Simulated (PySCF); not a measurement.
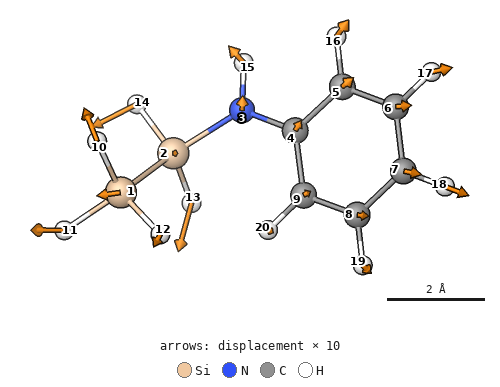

A relaxation of C6H11NSi2. The starting structure is drawn; orange arrows show the displacements, magnified 10 times. The two geometries are superimposed by the best rigid fit.

A ball-and-stick model, seen at a tilt.

The start comes from GFN2-xTB.

Level of theory: PySCF 2.14.0, density-fitted response routines, PBE0-D3(BJ)/def2-SVP geometry optimisation, gas phase. 

### Atoms of which element are displaced furthest, and by how much?

Hydrogen: up to 0.12 Å, against 0.05 Å for silicon.

### Describe the change and its energy.

After 6 geometry steps the energy has fallen by 0.145 eV. Largest force component: 0.53 eV/Å at the start, 0.019 eV/Å at the end. The largest move after the best rigid fit is that of H13, 0.12 Å. By element the largest moves are H 0.12 Å, Si 0.05 Å, C 0.04 Å, N 0.04 Å. Among the contacts that change: Si1–Si2 2.314 → 2.354 Å, Si1–H10 1.467 → 1.496 Å, Si1–H12 1.467 → 1.494 Å, Si2–N3 1.738 → 1.752 Å. Among the angles between lasting bonds that change: Si1–Si2–H13 114.2° → 109.4°, Si1–Si2–H14 114.1° → 109.7°, N3–Si2–H13 108.0° → 111.7°. The run took about 4 core-minutes on a shared host.
